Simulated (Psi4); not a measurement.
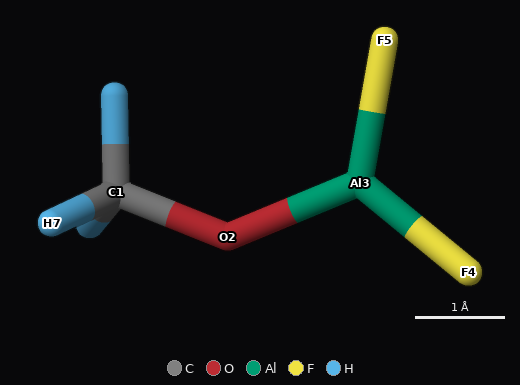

The structure as given in the input (stick view, seen at a tilt; atoms are numbered from 1 in the order of the input). Sticks mark near contacts. Bond lengths as drawn: Al–F 1.63 to 1.64 Å, Al–O 1.66 Å, C–H 1.09 to 1.10 Å and C–O 1.40 Å.

## Energy and gradient calculation of CH$_{3}$AlF$_{2}$O

The run: energy and gradient calculation of CH$_{3}$AlF$_{2}$O, multiplicity 3. Method and program: PBE/6-31G*, UKS (Psi4 1.11).

The run did not end well. The geometry is that of the parent species in another charge or spin state. The geometry comes from this level: PBE0-D4/def2-TZVP.

### Log
```
gradient() will perform analytic gradient computation.

   => Loading Basis Set <=

    Name: 6-31G*
    Role: ORBITAL
    Keyword: BASIS

         ---------------------------------------------------------
                                   SCF
                              UKS Reference
                        1 Threads,   1525 MiB Core
         ---------------------------------------------------------

  ==> Geometry <==

    Molecular point group: c1
    Full point group: C1

    Geometry (in Angstrom), charge = 0, multiplicity = 3:

       Center              X                  Y                   Z               Mass
    ------------   -----------------  -----------------  -----------------  -----------------
         C           -0.239000000000     0.900700000000     0.881500000000    12.000000000000
         O           -0.459800000000    -0.316300000000     0.222600000000    15.994914619570
         AL           0.227600000000    -1.156300000000    -1.035300000000    26.981538530000
         F           -0.392600000000    -2.602700000000    -1.474500000000    18.998403162730
         F            1.520300000000    -0.581200000000    -1.861800000000    18.998403162730
         H            0.609600000000     1.454200000000     0.465200000000     1.007825032230
         H           -0.042800000000     0.715700000000     1.941600000000     1.007825032230
         H           -1.131100000000     1.528900000000     0.804800000000     1.007825032230

  Running in c1 symmetry.

  Rotational constants: A =      0.21542  B =      0.05340  C =      0.04314 [cm^-1]
  Rotational constants: A =   6458.18312  B =   1600.85433  C =   1293.25318 [MHz]
  Nuclear repulsion =  226.632056692633483

  Charge       = 0
  Multiplicity = 3
  Electrons    = 48
  Nalpha       = 25
  Nbeta        = 23

  ==> Algorithm <==

  SCF Algorithm Type is PK.
  DIIS enabled.
  MOM disabled.
  Fractional occupation disabled.
  Guess Type is SAP.
  Energy threshold   = 1.00e-09
  Density threshold  = 1.00e-06
  Integral threshold = 1.00e-12

  ==> Primary Basis <==

  Basis Set: 6-31G*
    Blend: 6-31G*
    Number of shells: 38
    Number of basis functions: 80
    Number of Cartesian functions: 85
    Spherical Harmonics?: true
    Max angular momentum: 2

  ==> DFT Potential <==

   => LibXC <=

    Version 7.1.2

   => Composite Functional: PBE <=

    PBE GGA Exchange-Correlation Functional

    Deriv               =              1
    GGA                 =           TRUE
    Meta                =          FALSE

    Exchange Hybrid     =          FALSE
    MP2 Hybrid          =          FALSE

   => Exchange Functionals <=

    1.0000     XC_GGA_X_PBE

   => Correlation Functionals <=

    1.0000     XC_GGA_C_PBE

   => LibXC Density Thresholds  <==

    XC_GGA_C_PBE:  1.00E-12
    XC_GGA_X_PBE:  1.00E-15

   => Molecular Quadrature <=

    Radial Scheme          =       TREUTLER
    Pruning Scheme         =           NONE
    Nuclear Scheme         =       TREUTLER

    Blocking Scheme        =         OCTREE
    BS radius alpha        =              1
    Pruning alpha          =              1
    Radial Points          =             99
    Spherical Points       =            590
    Total Points           =         445797
    Total Blocks           =           3201
    Max Points             =            256
    Max Functions          =             78
    Weights Tolerance      =       1.00E-15

  ==> Integral Setup <==

  Using in-core PK algorithm.
   Calculation information:
      Number of atoms:                   8
      Number of AO shells:              38
      Number of primitives:             99
      Number of atomic orbitals:        85
      Number of basis functions:        80

      Integral cutoff                 1.00e-12
      Number of threads:                 1

  Performing in-core PK
  Using 10500840 doubles for integral storage.
  We computed 228547 shell quartets total.
  Whereas there are 274911 unique shell quartets.

  ==> DiskJK: Disk-Based J/K Matrices <==

    J tasked:                  Yes
    K tasked:                   No
    wK tasked:                  No
    Memory [MiB]:              381
    Schwarz Cutoff:          1E-12

  Cached 100.0% of DFT collocation blocks in 0.745 [GiB].

  Minimum eigenvalue in the overlap matrix is 1.3500119834E-02.
  Reciprocal condition number of the overlap matrix is 2.8905534979E-03.
    Using symmetric orthogonalization.

  ==> Pre-Iterations <==

  ==> SAP guess <==

   => Molecular Quadrature <=

    Radial Scheme          =       TREUTLER
    Pruning Scheme         =           NONE
    Nuclear Scheme         =       TREUTLER

    Blocking Scheme        =         OCTREE
    BS radius alpha        =              1
    Pruning alpha          =              1
    Radial Points          =             99
    Spherical Points       =            590
    Total Points           =         445797
    Total Blocks           =           3201
    Max Points             =            256
    Max Functions          =             78
    Weights Tolerance      =       1.00E-15

   -------------------------------------------------------
    Irrep   Nso     Nmo     Nalpha   Nbeta   Ndocc  Nsocc
   -------------------------------------------------------
     A         80      80      25      23      23       2
   -------------------------------------------------------
    Total      80      80      25      23      23       2
   -------------------------------------------------------

  ==> Iterations <==

                        Total Energy        Delta E     RMS |[F,P]|

   @UKS iter   1:  -554.59170804112307   -5.54592e+02   2.29320e-02 ADIIS/DIIS
   @UKS iter   2:  -538.49621609150756    1.60955e+01   5.02490e-02 ADIIS/DIIS/DAMP=30%
```

### Standard output
```
Exception: ADIIS minimization failed. File a bug, and include your entire input and output files.
```

The run was set up as follows.

### Input file (calc.py)
```python
import psi4

psi4.set_memory(1600000000)
psi4.set_num_threads(1)
psi4.core.set_output_file('psi4.out', False)

m = psi4.geometry("""
0 3
C     -0.239000     0.900700     0.881500
O     -0.459800    -0.316300     0.222600
Al     0.227600    -1.156300    -1.035300
F     -0.392600    -2.602700    -1.474500
F      1.520300    -0.581200    -1.861800
H      0.609600     1.454200     0.465200
H     -0.042800     0.715700     1.941600
H     -1.131100     1.528900     0.804800
symmetry c1
no_reorient
no_com
""")

options = {'reference': 'uks', 'puream': True, 'e_convergence': 1e-09, 'd_convergence': 1e-06, 'scf_type': 'pk', 'dft_radial_points': 99, 'dft_spherical_points': 590, 'maxiter': 150, 'damping_percentage': 30, 'guess': 'sap'}
psi4.set_options(options)

result, w = psi4.gradient('pbe/6-31G*', return_wfn=True)
psi4.oeprop(w, 'WIBERG_LOWDIN_INDICES', 'MAYER_INDICES', 'LOWDIN_CHARGES')
print('gradient / Eh bohr^-1')
print(result.np.round(6))
print(f'energy = {w.energy():.10f} Eh')
```

Command:
```bash
python calc.py
```

### Outcome

- outcome: not converged
- hardware: 1 thread of Intel Xeon (Sapphire Rapids), 32 GiB of memory available, shared host
- wall time: 8.1 s
- peak memory: 1.1 GiB

### Diagnosis

The run did not converge: “Exception: ADIIS minimization failed. File a bug, and include your entire input and output files.” Its last values are not results.
